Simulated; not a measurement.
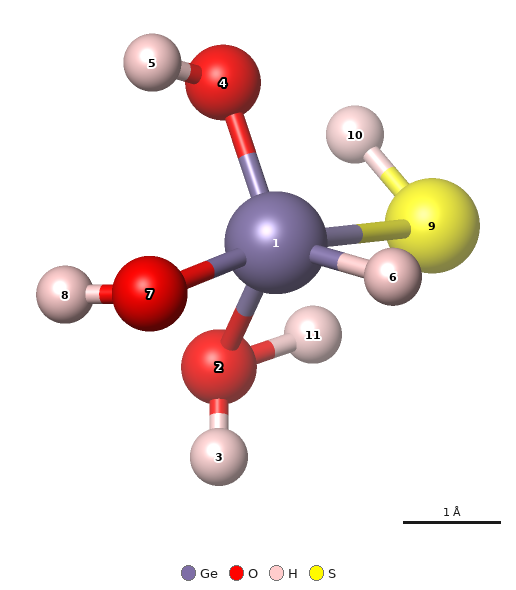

*The input geometry (ball-and-stick view, seen at a tilt; atoms are numbered from 1 in the order of the input). Sticks mark near contacts.*

**Molecular dynamics, with input and output: GeH6SO3 (part 1 of 3)**

System: GeH6SO3.
Method: RKS PBE-D4/def2-SVP.

It belongs to a series of runs on one base structure; here: dynamics from the highest image of the converged band. Figures and captions count atoms from 1; the log counts them from 0 in places.

**Output**
```
Engine: dft, aarch64-unknown-linux-gnu
Functional definition: PBE
  parameter kappa = 0.804
  parameter beta = 0.06672455060314922
  exchange = pbe_x(kappa = kappa, mu = beta*pi^2/3)
  correlation = pbe_c(beta = beta)
1333 factors; their error is unknown
mean field evaluation 1: about -73544.8447 eV, gradient 9.0e1 eV
mean field evaluation 2: about -73478.8865 eV, gradient 2.0e2 eV
mean field evaluation 4: about -73557.9954 eV, gradient 1.6e1 eV
mean field evaluation 8: about -73558.5405 eV, gradient 1.3e-1 eV
mean field evaluation 16: about -73558.4783 eV, gradient 7.1e-4 eV
mean field -73558.47826570 eV, -2703.2242165370 hartree, gradient 5.1e-5 eV, S^2 0.000000; 0 other end points of the search recorded, 0 dependent functions left out
the calculation of the forces begins
reference -73558.47830036 eV, -2703.2242178110 hartree; 39, 39 occupied and 83, 83 virtual orbitals, 1333 factors
md step     0: t =     0.00 fs  T =   300.0 K  F+E_penalty+E_count = -73558.72781243 eV  E_kin = 0.349002 eV  conserved = -73558.37881044 eV  (29 SCF iters)
these checks for a lower state are left out or cut short: starts, cluster_reference, orbital_swaps, neighbouring_geometries, increment
1333 factors; their error is unknown
mean field -73558.47375730 eV, -2703.2240508564 hartree, gradient 8.9e-6 eV, S^2 0.000000; 0 other end points of the search recorded, 0 dependent functions left out
the calculation of the forces begins
reference -73558.47379195 eV, -2703.2240521297 hartree; 39, 39 occupied and 83, 83 virtual orbitals, 1333 factors
md step     1: t =     0.50 fs  T =   296.2 K  F+E_penalty+E_count = -73558.72329352 eV  E_kin = 0.344574 eV  conserved = -73558.37871943 eV  (30 SCF iters, 3 dispersion substeps)
[... from here on the SCF iterations and repeated set-up lines of each step are left out, up to the last step ...]
md step     2: t =     1.00 fs  T =   285.9 K  F+E_penalty+E_count = -73558.71107720 eV  E_kin = 0.332585 eV  conserved = -73558.37849238 eV  (31 SCF iters, 3 dispersion substeps)
md step     3: t =     1.50 fs  T =   272.0 K  F+E_penalty+E_count = -73558.69465204 eV  E_kin = 0.316424 eV  conserved = -73558.37822834 eV  (31 SCF iters, 3 dispersion substeps)
md step     4: t =     2.00 fs  T =   257.9 K  F+E_penalty+E_count = -73558.67807048 eV  E_kin = 0.300016 eV  conserved = -73558.37805490 eV  (30 SCF iters, 3 dispersion substeps)
md step     5: t =     2.50 fs  T =   245.8 K  F+E_penalty+E_count = -73558.66402315 eV  E_kin = 0.285975 eV  conserved = -73558.37804838 eV  (30 SCF iters, 3 dispersion substeps)
md step     6: t =     3.00 fs  T =   236.0 K  F+E_penalty+E_count = -73558.65270687 eV  E_kin = 0.274528 eV  conserved = -73558.37817873 eV  (30 SCF iters, 3 dispersion substeps)
md step     7: t =     3.50 fs  T =   226.9 K  F+E_penalty+E_count = -73558.64224884 eV  E_kin = 0.263910 eV  conserved = -73558.37833874 eV  (30 SCF iters, 3 dispersion substeps)
md step     8: t =     4.00 fs  T =   216.5 K  F+E_penalty+E_count = -73558.63029914 eV  E_kin = 0.251876 eV  conserved = -73558.37842348 eV  (30 SCF iters, 3 dispersion substeps)
md step     9: t =     4.50 fs  T =   203.9 K  F+E_penalty+E_count = -73558.61563913 eV  E_kin = 0.237253 eV  conserved = -73558.37838612 eV  (30 SCF iters, 3 dispersion substeps)
md step    10: t =     5.00 fs  T =   189.7 K  F+E_penalty+E_count = -73558.59889625 eV  E_kin = 0.220643 eV  conserved = -73558.37825370 eV  (30 SCF iters, 3 dispersion substeps)
md step    11: t =     5.50 fs  T =   175.4 K  F+E_penalty+E_count = -73558.58218375 eV  E_kin = 0.204096 eV  conserved = -73558.37808788 eV  (30 SCF iters, 3 dispersion substeps)
md step    12: t =     6.00 fs  T =   163.5 K  F+E_penalty+E_count = -73558.56813506 eV  E_kin = 0.190177 eV  conserved = -73558.37795848 eV  (30 SCF iters, 3 dispersion substeps)
md step    13: t =     6.50 fs  T =   155.5 K  F+E_penalty+E_count = -73558.55884456 eV  E_kin = 0.180934 eV  conserved = -73558.37791101 eV  (30 SCF iters, 3 dispersion substeps)
md step    14: t =     7.00 fs  T =   152.3 K  F+E_penalty+E_count = -73558.55512339 eV  E_kin = 0.177161 eV  conserved = -73558.37796224 eV  (30 SCF iters, 3 dispersion substeps)
md step    15: t =     7.50 fs  T =   153.1 K  F+E_penalty+E_count = -73558.55622146 eV  E_kin = 0.178124 eV  conserved = -73558.37809772 eV  (30 SCF iters, 3 dispersion substeps)
md step    16: t =     8.00 fs  T =   156.3 K  F+E_penalty+E_count = -73558.56006025 eV  E_kin = 0.181786 eV  conserved = -73558.37827401 eV  (31 SCF iters, 3 dispersion substeps)
md step    17: t =     8.50 fs  T =   159.5 K  F+E_penalty+E_count = -73558.56393729 eV  E_kin = 0.185512 eV  conserved = -73558.37842535 eV  (29 SCF iters, 3 dispersion substeps)
md step    18: t =     9.00 fs  T =   160.8 K  F+E_penalty+E_count = -73558.56557461 eV  E_kin = 0.187093 eV  conserved = -73558.37848112 eV  (29 SCF iters, 3 dispersion substeps)
md step    19: t =     9.50 fs  T =   159.7 K  F+E_penalty+E_count = -73558.56421975 eV  E_kin = 0.185824 eV  conserved = -73558.37839565 eV  (30 SCF iters, 3 dispersion substeps)
md step    20: t =    10.00 fs  T =   157.4 K  F+E_penalty+E_count = -73558.56131556 eV  E_kin = 0.183131 eV  conserved = -73558.37818496 eV  (30 SCF iters, 3 dispersion substeps)
md step    21: t =    10.50 fs  T =   156.7 K  F+E_penalty+E_count = -73558.56019907 eV  E_kin = 0.182257 eV  conserved = -73558.37794186 eV  (30 SCF iters, 3 dispersion substeps)
md step    22: t =    11.00 fs  T =   160.6 K  F+E_penalty+E_count = -73558.56464669 eV  E_kin = 0.186848 eV  conserved = -73558.37779879 eV  (30 SCF iters, 3 dispersion substeps)
md step    23: t =    11.50 fs  T =   171.1 K  F+E_penalty+E_count = -73558.57685933 eV  E_kin = 0.199013 eV  conserved = -73558.37784642 eV  (30 SCF iters, 3 dispersion substeps)
md step    24: t =    12.00 fs  T =   187.4 K  F+E_penalty+E_count = -73558.59610621 eV  E_kin = 0.218038 eV  conserved = -73558.37806811 eV  (30 SCF iters, 3 dispersion substeps)
md step    25: t =    12.50 fs  T =   206.8 K  F+E_penalty+E_count = -73558.61897386 eV  E_kin = 0.240621 eV  conserved = -73558.37835297 eV  (30 SCF iters, 3 dispersion substeps)
md step    26: t =    13.00 fs  T =   225.6 K  F+E_penalty+E_count = -73558.64103091 eV  E_kin = 0.262457 eV  conserved = -73558.37857417 eV  (30 SCF iters, 3 dispersion substeps)
md step    27: t =    13.50 fs  T =   240.8 K  F+E_penalty+E_count = -73558.65876898 eV  E_kin = 0.280108 eV  conserved = -73558.37866100 eV  (30 SCF iters, 3 dispersion substeps)
md step    28: t =    14.00 fs  T =   251.1 K  F+E_penalty+E_count = -73558.67073361 eV  E_kin = 0.292117 eV  conserved = -73558.37861684 eV  (29 SCF iters, 3 dispersion substeps)
md step    29: t =    14.50 fs  T =   257.0 K  F+E_penalty+E_count = -73558.67752508 eV  E_kin = 0.299032 eV  conserved = -73558.37849342 eV  (30 SCF iters, 3 dispersion substeps)
md step    30: t =    15.00 fs  T =   260.2 K  F+E_penalty+E_count = -73558.68101930 eV  E_kin = 0.302663 eV  conserved = -73558.37835584 eV  (29 SCF iters, 3 dispersion substeps)
md step    31: t =    15.50 fs  T =   262.3 K  F+E_penalty+E_count = -73558.68334890 eV  E_kin = 0.305092 eV  conserved = -73558.37825717 eV  (29 SCF iters, 3 dispersion substeps)
md step    32: t =    16.00 fs  T =   264.6 K  F+E_penalty+E_count = -73558.68605030 eV  E_kin = 0.307824 eV  conserved = -73558.37822657 eV  (30 SCF iters, 3 dispersion substeps)
md step    33: t =    16.50 fs  T =   267.6 K  F+E_penalty+E_count = -73558.68958354 eV  E_kin = 0.311317 eV  conserved = -73558.37826655 eV  (30 SCF iters, 3 dispersion substeps)
md step    34: t =    17.00 fs  T =   270.7 K  F+E_penalty+E_count = -73558.69329872 eV  E_kin = 0.314947 eV  conserved = -73558.37835183 eV  (30 SCF iters, 3 dispersion substeps)
md step    35: t =    17.50 fs  T =   272.9 K  F+E_penalty+E_count = -73558.69585864 eV  E_kin = 0.317426 eV  conserved = -73558.37843231 eV  (30 SCF iters, 3 dispersion substeps)
md step    36: t =    18.00 fs  T =   273.0 K  F+E_penalty+E_count = -73558.69604375 eV  E_kin = 0.317597 eV  conserved = -73558.37844641 eV  (30 SCF iters, 3 dispersion substeps)
md step    37: t =    18.50 fs  T =   271.1 K  F+E_penalty+E_count = -73558.69371023 eV  E_kin = 0.315361 eV  conserved = -73558.37834912 eV  (30 SCF iters, 3 dispersion substeps)
md step    38: t =    19.00 fs  T =   268.5 K  F+E_penalty+E_count = -73558.69045905 eV  E_kin = 0.312312 eV  conserved = -73558.37814748 eV  (30 SCF iters, 3 dispersion substeps)
md step    39: t =    19.50 fs  T =   267.8 K  F+E_penalty+E_count = -73558.68947450 eV  E_kin = 0.311552 eV  conserved = -73558.37792211 eV  (30 SCF iters, 3 dispersion substeps)
md step    40: t =    20.00 fs  T =   272.0 K  F+E_penalty+E_count = -73558.69425556 eV  E_kin = 0.316456 eV  conserved = -73558.37779947 eV  (30 SCF iters, 3 dispersion substeps)
md step    41: t =    20.50 fs  T =   282.7 K  F+E_penalty+E_count = -73558.70669609 eV  E_kin = 0.328821 eV  conserved = -73558.37787495 eV  (30 SCF iters, 3 dispersion substeps)
md step    42: t =    21.00 fs  T =   298.7 K  F+E_penalty+E_count = -73558.72567331 eV  E_kin = 0.347533 eV  conserved = -73558.37814004 eV  (30 SCF iters, 3 dispersion substeps)
md step    43: t =    21.50 fs  T =   316.9 K  F+E_penalty+E_count = -73558.74719751 eV  E_kin = 0.368716 eV  conserved = -73558.37848112 eV  (28 SCF iters, 3 dispersion substeps)
md step    44: t =    22.00 fs  T =   333.0 K  F+E_penalty+E_count = -73558.76612124 eV  E_kin = 0.387366 eV  conserved = -73558.37875493 eV  (28 SCF iters, 3 dispersion substeps)
md step    45: t =    22.50 fs  T =   343.4 K  F+E_penalty+E_count = -73558.77833295 eV  E_kin = 0.399468 eV  conserved = -73558.37886540 eV  (27 SCF iters, 3 dispersion substeps)
md step    46: t =    23.00 fs  T =   346.8 K  F+E_penalty+E_count = -73558.78226081 eV  E_kin = 0.403467 eV  conserved = -73558.37879394 eV  (28 SCF iters, 3 dispersion substeps)
md step    47: t =    23.50 fs  T =   344.4 K  F+E_penalty+E_count = -73558.77919334 eV  E_kin = 0.400610 eV  conserved = -73558.37858339 eV  (28 SCF iters, 3 dispersion substeps)
md step    48: t =    24.00 fs  T =   338.9 K  F+E_penalty+E_count = -73558.77261259 eV  E_kin = 0.394303 eV  conserved = -73558.37830977 eV  (28 SCF iters, 3 dispersion substeps)
md step    49: t =    24.50 fs  T =   334.3 K  F+E_penalty+E_count = -73558.76696736 eV  E_kin = 0.388905 eV  conserved = -73558.37806203 eV  (27 SCF iters, 3 dispersion substeps)
md step    50: t =    25.00 fs  T =   333.8 K  F+E_penalty+E_count = -73558.76624811 eV  E_kin = 0.388326 eV  conserved = -73558.37792221 eV  (27 SCF iters, 3 dispersion substeps)
md step    51: t =    25.50 fs  T =   339.3 K  F+E_penalty+E_count = -73558.77269304 eV  E_kin = 0.394750 eV  conserved = -73558.37794262 eV  (28 SCF iters, 3 dispersion substeps)
md step    52: t =    26.00 fs  T =   350.6 K  F+E_penalty+E_count = -73558.78600608 eV  E_kin = 0.407887 eV  conserved = -73558.37811941 eV  (28 SCF iters, 3 dispersion substeps)
md step    53: t =    26.50 fs  T =   365.4 K  F+E_penalty+E_count = -73558.80346843 eV  E_kin = 0.425089 eV  conserved = -73558.37837971 eV  (28 SCF iters, 3 dispersion substeps)
md step    54: t =    27.00 fs  T =   380.3 K  F+E_penalty+E_count = -73558.82107948 eV  E_kin = 0.442472 eV  conserved = -73558.37860728 eV  (29 SCF iters, 3 dispersion substeps)
md step    55: t =    27.50 fs  T =   392.5 K  F+E_penalty+E_count = -73558.83535261 eV  E_kin = 0.456658 eV  conserved = -73558.37869424 eV  (30 SCF iters, 3 dispersion substeps)
md step    56: t =    28.00 fs  T =   400.9 K  F+E_penalty+E_count = -73558.84494172 eV  E_kin = 0.466337 eV  conserved = -73558.37860457 eV  (30 SCF iters, 3 dispersion substeps)
md step    57: t =    28.50 fs  T =   406.4 K  F+E_penalty+E_count = -73558.85115236 eV  E_kin = 0.472745 eV  conserved = -73558.37840750 eV  (28 SCF iters, 3 dispersion substeps)
md step    58: t =    29.00 fs  T =   411.4 K  F+E_penalty+E_count = -73558.85688081 eV  E_kin = 0.478639 eV  conserved = -73558.37824160 eV  (29 SCF iters, 3 dispersion substeps)
md step    59: t =    29.50 fs  T =   418.0 K  F+E_penalty+E_count = -73558.86453607 eV  E_kin = 0.486315 eV  conserved = -73558.37822120 eV  (28 SCF iters, 3 dispersion substeps)
md step    60: t =    30.00 fs  T =   426.4 K  F+E_penalty+E_count = -73558.87434756 eV  E_kin = 0.495997 eV  conserved = -73558.37835091 eV  (29 SCF iters, 3 dispersion substeps)
md step    61: t =    30.50 fs  T =   434.8 K  F+E_penalty+E_count = -73558.88429516 eV  E_kin = 0.505767 eV  conserved = -73558.37852818 eV  (29 SCF iters, 3 dispersion substeps)
md step    62: t =    31.00 fs  T =   441.0 K  F+E_penalty+E_count = -73558.89163288 eV  E_kin = 0.513007 eV  conserved = -73558.37862568 eV  (29 SCF iters, 3 dispersion substeps)
md step    63: t =    31.50 fs  T =   443.7 K  F+E_penalty+E_count = -73558.89479815 eV  E_kin = 0.516219 eV  conserved = -73558.37857929 eV  (29 SCF iters, 3 dispersion substeps)
md step    64: t =    32.00 fs  T =   443.6 K  F+E_penalty+E_count = -73558.89442598 eV  E_kin = 0.516015 eV  conserved = -73558.37841053 eV  (26 SCF iters, 3 dispersion substeps)
md step    65: t =    32.50 fs  T =   442.6 K  F+E_penalty+E_count = -73558.89306305 eV  E_kin = 0.514866 eV  conserved = -73558.37819729 eV  (26 SCF iters, 3 dispersion substeps)
md step    66: t =    33.00 fs  T =   443.5 K  F+E_penalty+E_count = -73558.89398704 eV  E_kin = 0.515958 eV  conserved = -73558.37802882 eV  (28 SCF iters, 3 dispersion substeps)
md step    67: t =    33.50 fs  T =   448.6 K  F+E_penalty+E_count = -73558.89980816 eV  E_kin = 0.521834 eV  conserved = -73558.37797454 eV  (27 SCF iters, 3 dispersion substeps)
md step    68: t =    34.00 fs  T =   458.4 K  F+E_penalty+E_count = -73558.91137183 eV  E_kin = 0.533306 eV  conserved = -73558.37806585 eV  (27 SCF iters, 3 dispersion substeps)
md step    69: t =    34.50 fs  T =   471.9 K  F+E_penalty+E_count = -73558.92725330 eV  E_kin = 0.548961 eV  conserved = -73558.37829259 eV  (28 SCF iters, 3 dispersion substeps)
md step    70: t =    35.00 fs  T =   486.0 K  F+E_penalty+E_count = -73558.94395527 eV  E_kin = 0.565358 eV  conserved = -73558.37859735 eV  (27 SCF iters, 3 dispersion substeps)
md step    71: t =    35.50 fs  T =   496.8 K  F+E_penalty+E_count = -73558.95684742 eV  E_kin = 0.577967 eV  conserved = -73558.37888064 eV  (28 SCF iters, 3 dispersion substeps)
md step    72: t =    36.00 fs  T =   500.9 K  F+E_penalty+E_count = -73558.96174206 eV  E_kin = 0.582718 eV  conserved = -73558.37902379 eV  (27 SCF iters, 3 dispersion substeps)
md step    73: t =    36.50 fs  T =   496.7 K  F+E_penalty+E_count = -73558.95673502 eV  E_kin = 0.577803 eV  conserved = -73558.37893249 eV  (28 SCF iters, 3 dispersion substeps)
md step    74: t =    37.00 fs  T =   485.7 K  F+E_penalty+E_count = -73558.94358892 eV  E_kin = 0.564989 eV  conserved = -73558.37859979 eV  (27 SCF iters, 3 dispersion substeps)
md step    75: t =    37.50 fs  T =   472.4 K  F+E_penalty+E_count = -73558.92772496 eV  E_kin = 0.549578 eV  conserved = -73558.37814663 eV  (27 SCF iters, 3 dispersion substeps)
md step    76: t =    38.00 fs  T =   462.9 K  F+E_penalty+E_count = -73558.91629184 eV  E_kin = 0.538507 eV  conserved = -73558.37778519 eV  (27 SCF iters, 3 dispersion substeps)
md step    77: t =    38.50 fs  T =   461.8 K  F+E_penalty+E_count = -73558.91492732 eV  E_kin = 0.537227 eV  conserved = -73558.37769995 eV  (27 SCF iters, 3 dispersion substeps)
md step    78: t =    39.00 fs  T =   470.2 K  F+E_penalty+E_count = -73558.92498402 eV  E_kin = 0.547053 eV  conserved = -73558.37793093 eV  (27 SCF iters, 3 dispersion substeps)
md step    79: t =    39.50 fs  T =   485.3 K  F+E_penalty+E_count = -73558.94293926 eV  E_kin = 0.564586 eV  conserved = -73558.37835341 eV  (27 SCF iters, 3 dispersion substeps)
md step    80: t =    40.00 fs  T =   501.6 K  F+E_penalty+E_count = -73558.96226744 eV  E_kin = 0.583499 eV  conserved = -73558.37876861 eV  (27 SCF iters, 3 dispersion substeps)
md step    81: t =    40.50 fs  T =   513.6 K  F+E_penalty+E_count = -73558.97646392 eV  E_kin = 0.597447 eV  conserved = -73558.37901644 eV  (27 SCF iters, 3 dispersion substeps)
md step    82: t =    41.00 fs  T =   517.9 K  F+E_penalty+E_count = -73558.98152383 eV  E_kin = 0.602486 eV  conserved = -73558.37903741 eV  (27 SCF iters, 3 dispersion substeps)
md step    83: t =    41.50 fs  T =   514.1 K  F+E_penalty+E_count = -73558.97691888 eV  E_kin = 0.598051 eV  conserved = -73558.37886743 eV  (27 SCF iters, 3 dispersion substeps)
md step    84: t =    42.00 fs  T =   504.2 K  F+E_penalty+E_count = -73558.96510263 eV  E_kin = 0.586507 eV  conserved = -73558.37859515 eV  (28 SCF iters, 3 dispersion substeps)
md step    85: t =    42.50 fs  T =   491.5 K  F+E_penalty+E_count = -73558.95015062 eV  E_kin = 0.571829 eV  conserved = -73558.37832131 eV  (27 SCF iters, 3 dispersion substeps)
md step    86: t =    43.00 fs  T =   479.7 K  F+E_penalty+E_count = -73558.93620853 eV  E_kin = 0.558085 eV  conserved = -73558.37812354 eV  (27 SCF iters, 3 dispersion substeps)
md step    87: t =    43.50 fs  T =   471.3 K  F+E_penalty+E_count = -73558.92627739 eV  E_kin = 0.548238 eV  conserved = -73558.37803925 eV  (27 SCF iters, 3 dispersion substeps)
md step    88: t =    44.00 fs  T =   467.3 K  F+E_penalty+E_count = -73558.92163372 eV  E_kin = 0.543576 eV  conserved = -73558.37805802 eV  (26 SCF iters, 3 dispersion substeps)
md step    89: t =    44.50 fs  T =   467.5 K  F+E_penalty+E_count = -73558.92199815 eV  E_kin = 0.543871 eV  conserved = -73558.37812752 eV  (26 SCF iters, 3 dispersion substeps)
md step    90: t =    45.00 fs  T =   471.2 K  F+E_penalty+E_count = -73558.92635095 eV  E_kin = 0.548175 eV  conserved = -73558.37817561 eV  (26 SCF iters, 3 dispersion substeps)
md step    91: t =    45.50 fs  T =   477.8 K  F+E_penalty+E_count = -73558.93402545 eV  E_kin = 0.555875 eV  conserved = -73558.37815060 eV  (26 SCF iters, 3 dispersion substeps)
md step    92: t =    46.00 fs  T =   487.7 K  F+E_penalty+E_count = -73558.94544738 eV  E_kin = 0.567381 eV  conserved = -73558.37806626 eV  (26 SCF iters, 3 dispersion substeps)
md step    93: t =    46.50 fs  T =   501.9 K  F+E_penalty+E_count = -73558.96187336 eV  E_kin = 0.583861 eV  conserved = -73558.37801282 eV  (26 SCF iters, 3 dispersion substeps)
md step    94: t =    47.00 fs  T =   520.8 K  F+E_penalty+E_count = -73558.98401292 eV  E_kin = 0.605909 eV  conserved = -73558.37810359 eV  (26 SCF iters, 3 dispersion substeps)
md step    95: t =    47.50 fs  T =   543.2 K  F+E_penalty+E_count = -73559.01035763 eV  E_kin = 0.631976 eV  conserved = -73558.37838131 eV  (26 SCF iters, 3 dispersion substeps)
md step    96: t =    48.00 fs  T =   565.5 K  F+E_penalty+E_count = -73559.03659195 eV  E_kin = 0.657827 eV  conserved = -73558.37876512 eV  (27 SCF iters, 3 dispersion substeps)
md step    97: t =    48.50 fs  T =   582.6 K  F+E_penalty+E_count = -73559.05685326 eV  E_kin = 0.677765 eV  conserved = -73558.37908800 eV  (27 SCF iters, 3 dispersion substeps)
md step    98: t =    49.00 fs  T =   590.6 K  F+E_penalty+E_count = -73559.06625853 eV  E_kin = 0.687060 eV  conserved = -73558.37919850 eV  (26 SCF iters, 3 dispersion substeps)
md step    99: t =    49.50 fs  T =   588.1 K  F+E_penalty+E_count = -73559.06323643 eV  E_kin = 0.684204 eV  conserved = -73558.37903279 eV  (27 SCF iters, 3 dispersion substeps)
md step   100: t =    50.00 fs  T =   577.5 K  F+E_penalty+E_count = -73559.05050833 eV  E_kin = 0.671872 eV  conserved = -73558.37863615 eV  (27 SCF iters, 3 dispersion substeps)
md step   101: t =    50.50 fs  T =   564.1 K  F+E_penalty+E_count = -73559.03437423 eV  E_kin = 0.656234 eV  conserved = -73558.37814016 eV  (27 SCF iters, 3 dispersion substeps)
md step   102: t =    51.00 fs  T =   554.4 K  F+E_penalty+E_count = -73559.02264187 eV  E_kin = 0.644924 eV  conserved = -73558.37771788 eV  (27 SCF iters, 3 dispersion substeps)
md step   103: t =    51.50 fs  T =   553.9 K  F+E_penalty+E_count = -73559.02191614 eV  E_kin = 0.644391 eV  conserved = -73558.37752518 eV  (27 SCF iters, 3 dispersion substeps)
md step   104: t =    52.00 fs  T =   565.2 K  F+E_penalty+E_count = -73559.03519080 eV  E_kin = 0.657553 eV  conserved = -73558.37763741 eV  (28 SCF iters, 3 dispersion substeps)
md step   105: t =    52.50 fs  T =   586.8 K  F+E_penalty+E_count = -73559.06069296 eV  E_kin = 0.682678 eV  conserved = -73558.37801520 eV  (27 SCF iters, 3 dispersion substeps)
md step   106: t =    53.00 fs  T =   613.7 K  F+E_penalty+E_count = -73559.09249666 eV  E_kin = 0.713978 eV  conserved = -73558.37851901 eV  (29 SCF iters, 3 dispersion substeps)
md step   107: t =    53.50 fs  T =   639.3 K  F+E_penalty+E_count = -73559.12267815 eV  E_kin = 0.743710 eV  conserved = -73558.37896782 eV  (27 SCF iters, 3 dispersion substeps)
```

Run time: the PBE-D4/def2-SVP dynamics run behind this (11 atoms in its input) took 3.3 min of wall time on 4 threads of Arm Neoverse V2, with a peak memory of 0.18 GiB. Launch command: `dft run input.yaml --threads 4 --pin off --max-ram 5120MiB --backend cpu --events-out ev --progress --plain --runs-dir out`. The host was shared, so the time is rough. The program was a development build.
